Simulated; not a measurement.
**Nudged elastic band of BSiH6F**

The run: nudged elastic band of BSiH6F. Method and program: RKS PBE0-D4/def2-SVP.

It belongs to a series of runs on one base structure; here: band between the two ends.

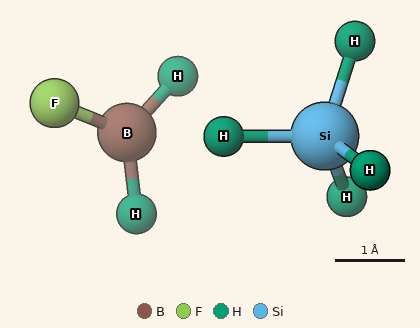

**Figure 1.** The input geometry (ball-and-stick view, seen at a tilt). Bond lengths as drawn: B–F 1.32 Å, B–H 1.21 Å and H–Si 1.49 to 1.50 Å.

### Input file
```yaml
crystal:
  periodic: [false, false, false]
  atoms:
    - { symbol: B, position_ang: [-0.029562, 0.533618, -0.057131] }
    - { symbol: F, position_ang: [0.180601, 1.477302, 0.838909] }
    - { symbol: H, position_ang: [0.936545, -0.004162, -0.549502] }
    - { symbol: H, position_ang: [-1.172142, 0.29111, -0.368851] }
    - { symbol: Si, position_ang: [0.116031, -2.665177, 1.114658] }
    - { symbol: H, position_ang: [-0.590618, -2.839344, -0.187031] }
    - { symbol: H, position_ang: [1.580201, -2.881939, 0.933714] }
    - { symbol: H, position_ang: [-0.423279, -3.624675, 2.121862] }
    - { symbol: H, position_ang: [-0.113479, -1.271131, 1.610774] }
basis:
  gaussian: { orbitals: def2-SVP }
hamiltonian:
  xc: pbe0
  dispersion: d4
neb:
  order_check: false
  images: 7
  f_tol: 0.05
  max_iterations: 60
  final_atoms:
    - { symbol: B, position_ang: [0.10074831, -0.33416499, -0.08518573] }
    - { symbol: F, position_ang: [-0.22194748, 0.28327683, 1.605051] }
    - { symbol: H, position_ang: [1.14168857, 0.22865933, -0.32724377] }
    - { symbol: H, position_ang: [-0.89925961, 0.04609857, -0.64827679] }
    - { symbol: Si, position_ang: [0.1694769, -2.28036325, 0.483566] }
    - { symbol: H, position_ang: [-0.87397873, -3.21181444, -0.04822384] }
    - { symbol: H, position_ang: [1.49034083, -2.98333587, 0.46258782] }
    - { symbol: H, position_ang: [-0.16486708, -2.16324596, 1.98408772] }
    - { symbol: H, position_ang: [-0.25790372, -0.56950822, 2.03103959] }
  initial_path:
    images:
      - { positions_ang: [[-0.029562, 0.533618, -0.057131], [0.180601, 1.477302, 0.838909], [0.936545, -0.004162, -0.549502], [-1.172142, 0.29111, -0.368851], [0.116031, -2.665177, 1.114658], [-0.590618, -2.839344, -0.187031], [1.580201, -2.881939, 0.933714], [-0.423279, -3.624675, 2.121862], [-0.113479, -1.271131, 1.610774]] }
      - { positions_ang: [[-0.02563857, 0.40048791, -0.04194574], [0.13464388, 1.10715969, 1.04757435], [0.95560499, -0.00034161, -0.56160641], [-1.14113248, 0.216879, -0.42284628], [0.11255764, -2.53213405, 1.01269591], [-0.61457976, -2.87509193, -0.18554989], [1.55851665, -2.8053487, 0.87363234], [-0.42370566, -3.27551913, 2.10763453], [-0.07196868, -1.22048918, 1.62781318]] }
      - { positions_ang: [[-0.02171514, 0.26735781, -0.02676049], [0.08868677, 0.73701737, 1.25623971], [0.97466498, 0.00347878, -0.57371081], [-1.11012296, 0.142648, -0.47684155], [0.10908427, -2.39909109, 0.91073382], [-0.63854153, -2.91083986, -0.18406877], [1.5368323, -2.72875841, 0.81355069], [-0.42413232, -2.92636325, 2.09340706], [-0.03045837, -1.16984735, 1.64485235]] }
      - { positions_ang: [[-0.01779172, 0.13422772, -0.01157523], [0.04272965, 0.36687506, 1.46490506], [0.99372497, 0.00729917, -0.58581522], [-1.07911344, 0.06841699, -0.53083683], [0.10561091, -2.26604814, 0.80877172], [-0.66250329, -2.94658779, -0.18258766], [1.51514794, -2.65216811, 0.75346903], [-0.42455898, -2.57720738, 2.07917959], [0.01105195, -1.11920553, 1.66189153]] }
      - { positions_ang: [[-0.01386829, 0.00109763, 0.00361002], [-0.00322746, -0.00326726, 1.67357042], [1.01278496, 0.01111957, -0.59791963], [-1.04810392, -0.00581401, -0.5848321], [0.10213755, -2.13300519, 0.70680963], [-0.68646505, -2.98233572, -0.18110654], [1.49346359, -2.57557781, 0.69338737], [-0.42498563, -2.2280515, 2.06495212], [0.05256227, -1.0685637, 1.6789307]] }
      - { positions_ang: [[0.01478586, -0.08271803, -0.01858891], [-0.05790747, 0.06836876, 1.65644056], [1.04501086, 0.06550451, -0.53025066], [-1.01089284, 0.00716413, -0.60069327], [0.11897238, -2.1698447, 0.65099872], [-0.73334347, -3.0397054, -0.14788587], [1.4926829, -2.67751733, 0.63568749], [-0.35995599, -2.21185012, 2.04473602], [-0.02505423, -0.94379983, 1.76695792]] }
      - { positions_ang: [[0.04344001, -0.16653368, -0.04078785], [-0.11258747, 0.14000479, 1.63931071], [1.07723677, 0.11988945, -0.4625817], [-0.97368176, 0.02014228, -0.61655445], [0.13580722, -2.20668422, 0.59518782], [-0.78022189, -3.09707508, -0.11466519], [1.49190221, -2.77945684, 0.5779876], [-0.29492636, -2.19564873, 2.02451992], [-0.10267073, -0.81903596, 1.85498515]] }
      - { positions_ang: [[0.07209416, -0.25034934, -0.06298679], [-0.16726748, 0.21164081, 1.62218086], [1.10946267, 0.17427439, -0.39491273], [-0.93647069, 0.03312042, -0.63241562], [0.15264206, -2.24352373, 0.53937691], [-0.82710031, -3.15444476, -0.08144452], [1.49112152, -2.88139636, 0.52028771], [-0.22989672, -2.17944735, 2.00430382], [-0.18028722, -0.69427209, 1.94301237]] }
      - { positions_ang: [[0.10074831, -0.33416499, -0.08518573], [-0.22194748, 0.28327683, 1.605051], [1.14168857, 0.22865933, -0.32724377], [-0.89925961, 0.04609857, -0.64827679], [0.1694769, -2.28036325, 0.483566], [-0.87397873, -3.21181444, -0.04822384], [1.49034083, -2.98333587, 0.46258782], [-0.16486708, -2.16324596, 1.98408772], [-0.25790372, -0.56950822, 2.03103959]] }
```

Launched with:
```bash
dft run input.yaml --threads 1 --pin off --max-ram 2048MiB --backend cpu --events-out ev --progress --plain --runs-dir out
```

### Output
```
Engine: dft, x86_64-unknown-linux-gnu
Functional definition: PBE0
  parameter a = 0.25
  parameter kappa = 0.804
  parameter beta = 0.06672455060314922
  exchange = (1 - a)*pbe_x(kappa = kappa, mu = beta*pi^2/3) + a*exact_x
  correlation = pbe_c(beta = beta)
809 factors; integrals over basis functions are off by at most 3.1e-4 eV
mean field evaluation 1: about -11355.6512 eV, gradient 2.1e1 eV
mean field evaluation 2: about -11355.3585 eV, gradient 2.7e1 eV
mean field evaluation 4: about -11356.4465 eV, gradient 5.2e-1 eV
mean field evaluation 8: about -11356.4734 eV, gradient 1.4e-2 eV
mean field -11356.47340841 eV, -417.3427000648 hartree, gradient 6.4e-6 eV, S^2 0.000000; 0 other end points of the search recorded, 0 dependent functions left out
the calculation of the forces begins
reference -11356.47343495 eV, -417.3427010402 hartree; 17, 17 occupied and 59, 59 virtual orbitals, 809 factors
811 factors; integrals over basis functions are off by at most 1.1e-3 eV
mean field evaluation 16: about -11354.1164 eV, gradient 2.0e1 eV
mean field -11354.97192529 eV, -417.2875215781 hartree, gradient 1.5e-5 eV, S^2 0.000000; 0 other end points of the search recorded, 0 dependent functions left out
[... from here on the field's lines of each further geometry are left out, up to the last ...]
NEB iter   1: max|band force component| = 5.945e0 eV/Å  barrier→ = 4.6658 eV  barrier← = 3.1819 eV  Δτ_max = 0.2000 Å  (208 SCF iters)
NEB iter   2: max|band force component| = 2.959e0 eV/Å  barrier→ = 2.8898 eV  barrier← = 1.4059 eV  Δτ_max = 0.2000 Å  (200 SCF iters)
NEB iter   3: max|band force component| = 1.606e0 eV/Å  barrier→ = 2.3803 eV  barrier← = 0.8965 eV  Δτ_max = 0.2000 Å  (189 SCF iters)
NEB iter   4: max|band force component| = 3.575e0 eV/Å  barrier→ = 2.4139 eV  barrier← = 0.9300 eV  Δτ_max = 0.1009 Å  (200 SCF iters)
NEB iter   5: max|band force component| = 3.374e0 eV/Å  barrier→ = 2.1192 eV  barrier← = 0.6353 eV  Δτ_max = 0.0499 Å  (188 SCF iters)
NEB iter   6: max|band force component| = 1.634e0 eV/Å  barrier→ = 2.0238 eV  barrier← = 0.5400 eV  Δτ_max = 0.0991 Å  (190 SCF iters)
NEB iter   7: max|band force component| = 7.926e-1 eV/Å  barrier→ = 1.9599 eV  barrier← = 0.4760 eV  Δτ_max = 0.1519 Å  (189 SCF iters)
NEB iter   8: max|band force component| = 5.494e-1 eV/Å  barrier→ = 1.9112 eV  barrier← = 0.4273 eV  Δτ_max = 0.0674 Å  (182 SCF iters)
NEB iter   9: max|band force component| = 5.009e-1 eV/Å  barrier→ = 1.8582 eV  barrier← = 0.3744 eV  CI = image 5  Δτ_max = 0.2000 Å  (187 SCF iters)
NEB iter  10: max|band force component| = 1.839e0 eV/Å  barrier→ = 2.0170 eV  barrier← = 0.5331 eV  CI = image 5  Δτ_max = 0.1003 Å  (194 SCF iters)
NEB iter  11: max|band force component| = 1.022e0 eV/Å  barrier→ = 2.0015 eV  barrier← = 0.5177 eV  CI = image 5  Δτ_max = 0.1002 Å  (184 SCF iters)
NEB iter  12: max|band force component| = 2.994e-1 eV/Å  barrier→ = 2.0040 eV  barrier← = 0.5202 eV  CI = image 5  Δτ_max = 0.2000 Å  (182 SCF iters)
NEB iter  13: max|band force component| = 4.463e-1 eV/Å  barrier→ = 1.9963 eV  barrier← = 0.5125 eV  CI = image 5  Δτ_max = 0.0992 Å  (185 SCF iters)
NEB iter  14: max|band force component| = 1.117e-1 eV/Å  barrier→ = 1.9924 eV  barrier← = 0.5085 eV  CI = image 5  Δτ_max = 0.0752 Å  (190 SCF iters)
NEB iter  15: max|band force component| = 1.306e-1 eV/Å  barrier→ = 1.9834 eV  barrier← = 0.4996 eV  CI = image 5  Δτ_max = 0.0377 Å  (187 SCF iters)
NEB iter  16: max|band force component| = 7.463e-2 eV/Å  barrier→ = 1.9790 eV  barrier← = 0.4951 eV  CI = image 5  Δτ_max = 0.0376 Å  (190 SCF iters)
NEB iter  17: max|band force component| = 5.754e-2 eV/Å  barrier→ = 1.9747 eV  barrier← = 0.4908 eV  CI = image 5  Δτ_max = 0.0377 Å  (183 SCF iters)
NEB iter  18: max|band force component| = 4.625e-1 eV/Å  barrier→ = 1.9708 eV  barrier← = 0.4870 eV  CI = image 5  Δτ_max = 0.0189 Å  (187 SCF iters)
NEB iter  19: max|band force component| = 2.275e-1 eV/Å  barrier→ = 1.9691 eV  barrier← = 0.4852 eV  CI = image 5  Δτ_max = 0.0189 Å  (188 SCF iters)
NEB iter  20: max|band force component| = 2.194e-1 eV/Å  barrier→ = 1.9674 eV  barrier← = 0.4835 eV  CI = image 5  Δτ_max = 0.0094 Å  (187 SCF iters)
NEB iter  21: max|band force component| = 8.037e-2 eV/Å  barrier→ = 1.9666 eV  barrier← = 0.4827 eV  CI = image 5  Δτ_max = 0.0188 Å  (147 SCF iters)
NEB iter  22: max|band force component| = 3.032e-2 eV/Å  barrier→ = 1.9651 eV  barrier← = 0.4813 eV  CI = image 5  Δτ_max = 0.0376 Å  (188 SCF iters)
NEB iter  23: max|band force component| = 2.186e-1 eV/Å  barrier→ = 1.9628 eV  barrier← = 0.4790 eV  CI = image 5  Δτ_max = 0.0754 Å  (28 SCF iters)
NEB iter  24: max|band force component| = 8.766e-2 eV/Å  barrier→ = 1.9613 eV  barrier← = 0.4774 eV  CI = image 5  Δτ_max = 0.1502 Å  (186 SCF iters)
NEB iter  25: max|band force component| = 1.685e-1 eV/Å  barrier→ = 1.9611 eV  barrier← = 0.4772 eV  CI = image 5  Δτ_max = 0.0751 Å  (189 SCF iters)
NEB iter  26: max|band force component| = 1.904e-1 eV/Å  barrier→ = 1.9610 eV  barrier← = 0.4772 eV  CI = image 5  Δτ_max = 0.0375 Å  (171 SCF iters)
NEB iter  27: max|band force component| = 2.477e-1 eV/Å  barrier→ = 1.9610 eV  barrier← = 0.4772 eV  CI = image 5  Δτ_max = 0.0188 Å  (167 SCF iters)
the calculation of the forces begins
reference -11354.94924231 eV, -417.2866879937 hartree; 17, 17 occupied and 59, 59 virtual orbitals, 811 factors
809 factors; integrals over basis functions are off by at most 1.5e-3 eV
mean field -11354.49737432 eV, -417.2700821516 hartree, gradient 8.0e-6 eV, S^2 0.000000; 1 other end points of the search recorded, 0 dependent functions left out
the calculation of the forces begins
reference -11354.49739851 eV, -417.2700830404 hartree; 17, 17 occupied and 59, 59 virtual orbitals, 809 factors
NEB iter  28: max|band force component| = 4.167e-2 eV/Å  barrier→ = 1.9610 eV  barrier← = 0.4772 eV  CI = image 5  Δτ_max = 0.0000 Å  (326 SCF iters)
```

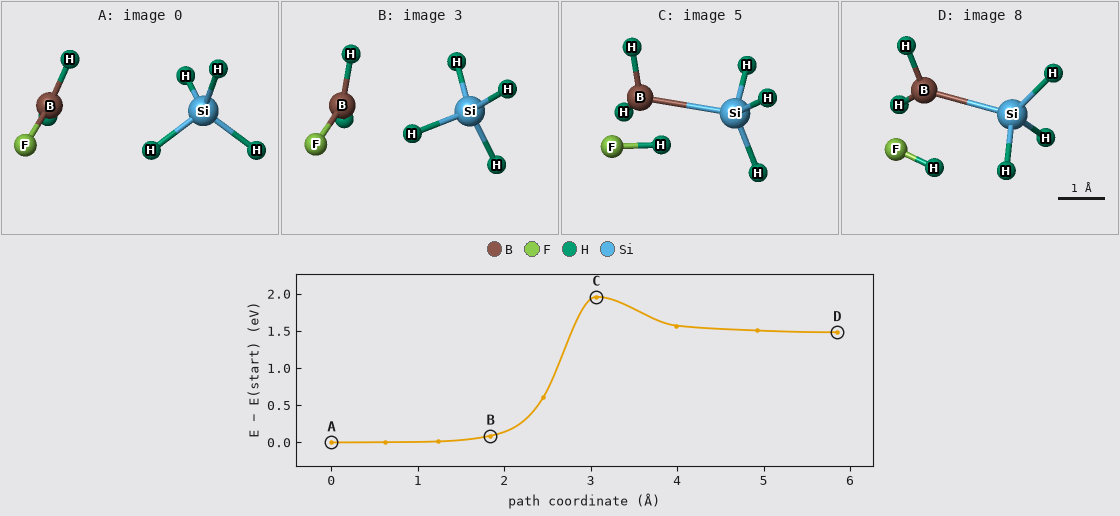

**Figure 2.** Images of the last band (counted from 0; ball-and-stick, seen at a tilt) above the energy along the path; the line is a cubic interpolation that uses the forces. The highest image is number 5, 1.961 eV above the start and 0.477 eV above the end (the climbing image); the end lies 1.484 eV above the start. The path is 5.85 Å long. The band converged in 28 iterations.

```
Total energy: -11354.60181882 eV, -417.2739204160 hartree
Atom 0 at    -0.113327    -0.272568     0.131716 Å, force     0.000470     0.000720    -0.000116 eV/Å
Atom 1 at     0.303024     0.619312     1.457609 Å, force    -0.000172    -0.000479    -0.000402 eV/Å
Atom 2 at     0.715310    -0.089271    -0.723161 Å, force    -0.000118     0.000074    -0.000091 eV/Å
Atom 3 at    -1.289978    -0.117616    -0.074488 Å, force    -0.000044    -0.000209     0.000045 eV/Å
Atom 4 at     0.125353    -2.279397     0.780955 Å, force    -0.000038    -0.000405     0.000045 eV/Å
Atom 5 at    -0.297033    -2.814817    -0.549530 Å, force    -0.000079     0.000016    -0.000026 eV/Å
Atom 6 at     1.508497    -2.757964     1.086262 Å, force    -0.000007     0.000108    -0.000026 eV/Å
Atom 7 at    -0.804490    -2.791130     1.833960 Å, force    -0.000052     0.000021     0.000056 eV/Å
Atom 8 at     0.336943    -0.480948     1.514080 Å, force     0.000040     0.000155     0.000515 eV/Å
Dipole moment:     0.041834    -0.163914     0.122116 e Å
this run last wrote the band of iteration 28 to [file]; this run last wrote the band within `neb.f_tol` of iteration 22 to [file]
```

### The last band as extended XYZ (Å, eV, eV/Å)
```
9
Properties=species:S:1:pos:R:3:forces:R:3 image=0 energy=-11356.56282
B    -0.0296    0.5336   -0.0571    0.0023  -0.0045   0.0052
F     0.1806    1.4773    0.8389    0.0021   0.0001  -0.0012
H     0.9365   -0.0042   -0.5495    0.0037  -0.0024  -0.0036
H    -1.1721    0.2911   -0.3689   -0.0085   0.0054  -0.0008
Si    0.1160   -2.6652    1.1147    0.0029   0.0046   0.0067
H    -0.5906   -2.8393   -0.1870    0.0013  -0.0011  -0.0012
H     1.5802   -2.8819    0.9337    0.0002   0.0011  -0.0004
H    -0.4233   -3.6247    2.1219   -0.0004  -0.0022  -0.0026
H    -0.1135   -1.2711    1.6108   -0.0035  -0.0011  -0.0020
9
Properties=species:S:1:pos:R:3:forces:R:3 image=1 energy=-11356.56011
B    -0.1051    0.5643   -0.0633    0.0413   0.0108   0.0269
F     0.2928    1.4470    0.8326   -0.0143  -0.0133  -0.0265
H     0.7404    0.0492   -0.7617   -0.0261   0.0028   0.0190
H    -1.2921    0.3572   -0.1650   -0.0007  -0.0004  -0.0108
Si    0.1714   -2.6900    1.1188   -0.0047   0.0212   0.0082
H    -0.3423   -2.8342   -0.2740    0.0031  -0.0090   0.0017
H     1.6203   -3.0396    1.1717   -0.0009   0.0000  -0.0107
H    -0.6011   -3.5705    2.0427    0.0004   0.0010  -0.0021
H     0.0000   -1.2678    1.5556    0.0019  -0.0129  -0.0057
9
Properties=species:S:1:pos:R:3:forces:R:3 image=2 energy=-11356.55012
B    -0.1523    0.4411    0.0338   -0.0260  -0.0170  -0.0336
F     0.1904    1.3781    0.8997    0.0099   0.0222   0.0058
H     0.6931    0.0344   -0.7318    0.0016   0.0330  -0.0033
H    -1.3161    0.1104   -0.0155    0.0076   0.0228  -0.0077
Si    0.2140   -2.6065    1.0471   -0.0089   0.0132   0.0313
H    -0.2820   -2.7488   -0.3508    0.0032  -0.0091   0.0037
H     1.5916   -3.1622    1.1731   -0.0016  -0.0131  -0.0040
H    -0.7143   -3.2803    1.9997    0.0056  -0.0242  -0.0024
H     0.2600   -1.1506    1.4021    0.0087  -0.0278   0.0101
9
Properties=species:S:1:pos:R:3:forces:R:3 image=3 energy=-11356.47295
B    -0.1282    0.2158    0.1575   -0.0254   0.0884  -0.0381
F     0.1827    1.1556    1.0538   -0.0223   0.1557  -0.0626
H     0.6926   -0.0610   -0.6922    0.0084   0.0381   0.0075
H    -1.2930   -0.1071    0.0478   -0.0029   0.0356   0.0087
Si    0.1974   -2.4720    0.9593    0.0200  -0.0662   0.0233
H    -0.3092   -2.6685   -0.4251    0.0084   0.0295   0.0230
H     1.5711   -3.0216    1.1129    0.0092  -0.1034   0.0223
H    -0.7539   -3.0154    1.9653    0.0048  -0.0922   0.0218
H     0.3247   -1.0102    1.2780   -0.0003  -0.0855  -0.0060
9
Properties=species:S:1:pos:R:3:forces:R:3 image=4 energy=-11355.95515
B    -0.0886   -0.0282    0.2410    0.1263   0.9073   0.3885
F     0.2583    0.8684    1.2532   -0.2350   0.8594  -0.6406
H     0.6885   -0.1417   -0.6951    0.0327  -0.1387   0.2079
H    -1.2786   -0.1638   -0.0010    0.1069  -0.1378   0.1803
Si    0.1542   -2.3272    0.8551    0.0843  -0.1806   0.2393
H    -0.3194   -2.7266   -0.5019    0.0235   0.3579   0.0783
H     1.5449   -2.7948    1.0729    0.0843  -0.1526   0.0314
H    -0.7830   -2.8217    1.8931   -0.0415  -0.1537   0.0750
H     0.3079   -0.8488    1.3401   -0.1816  -1.3612  -0.5600
9
Properties=species:S:1:pos:R:3:forces:R:3 image=5 energy=-11354.60180
B    -0.1133   -0.2726    0.1317    0.0005   0.0007  -0.0001
F     0.3030    0.6193    1.4576   -0.0002  -0.0005  -0.0004
H     0.7153   -0.0893   -0.7232   -0.0001   0.0001  -0.0001
H    -1.2900   -0.1176   -0.0745    0.0000  -0.0002   0.0000
Si    0.1254   -2.2794    0.7810    0.0000  -0.0004   0.0000
H    -0.2970   -2.8148   -0.5495   -0.0001   0.0000   0.0000
H     1.5085   -2.7580    1.0863    0.0000   0.0001   0.0000
H    -0.8045   -2.7911    1.8340   -0.0001   0.0000   0.0001
H     0.3369   -0.4809    1.5141    0.0000   0.0002   0.0005
9
Properties=species:S:1:pos:R:3:forces:R:3 image=6 energy=-11354.99001
B    -0.0758   -0.4095   -0.0351   -0.0015  -0.0372  -0.0468
F     0.3608    0.4999    1.5420    0.0157  -0.0268   0.0165
H     0.7939    0.0297   -0.7470    0.0009   0.0271  -0.0160
H    -1.2003    0.0119   -0.1799    0.0101   0.0238  -0.0141
Si    0.0887   -2.3340    0.5664   -0.0053  -0.0114  -0.0462
H    -0.3248   -3.1920   -0.5862   -0.0130  -0.0947   0.0003
H     1.4629   -2.7519    1.0036    0.0010   0.0086  -0.0297
H    -0.8136   -2.6679    1.7283    0.0165   0.0296  -0.0110
H     0.1926   -0.1706    2.1653   -0.0243   0.0811   0.1470
9
Properties=species:S:1:pos:R:3:forces:R:3 image=7 energy=-11355.05537
B     0.0467   -0.3765   -0.1093    0.0062   0.0023  -0.0059
F     0.1822    0.3206    1.6585   -0.0142  -0.0158   0.0069
H     0.9983    0.1774   -0.6013    0.0092   0.0095   0.0079
H    -1.0571    0.0427   -0.3743    0.0056   0.0004  -0.0093
Si    0.1399   -2.3042    0.4884    0.0035   0.0042  -0.0043
H    -0.6208   -3.2771   -0.3552   -0.0180  -0.0065   0.0163
H     1.5027   -2.8643    0.7532    0.0041  -0.0057  -0.0154
H    -0.5446   -2.2999    1.8512    0.0209   0.0197   0.0093
H    -0.1631   -0.4031    2.1463   -0.0174  -0.0081  -0.0055
9
Properties=species:S:1:pos:R:3:forces:R:3 image=8 energy=-11355.07896
B     0.1007   -0.3342   -0.0852   -0.0135   0.0126  -0.0155
F    -0.2219    0.2833    1.6051    0.0009  -0.0297   0.0114
H     1.1417    0.2287   -0.3272   -0.0080  -0.0038   0.0017
H    -0.8993    0.0461   -0.6483    0.0215  -0.0063   0.0106
Si    0.1695   -2.2804    0.4836   -0.0007  -0.0218   0.0032
H    -0.8740   -3.2118   -0.0482    0.0120   0.0114   0.0051
H     1.4903   -2.9833    0.4626   -0.0129   0.0075  -0.0013
H    -0.1649   -2.1632    1.9841    0.0036   0.0036  -0.0076
H    -0.2579   -0.5695    2.0310   -0.0029   0.0265  -0.0077
```

### Summary

```csv
quantity,value
outcome,converged
"highest image above the start",1.961 eV
"highest image above the end",0.477 eV
hardware,"1 thread of Intel Xeon (Sapphire Rapids), 64 GiB of memory available, shared host"
wall time,5.6 min
peak memory,0.18 GiB
```

### Notes

Whether the highest image is a saddle point, and of what order, was not checked.
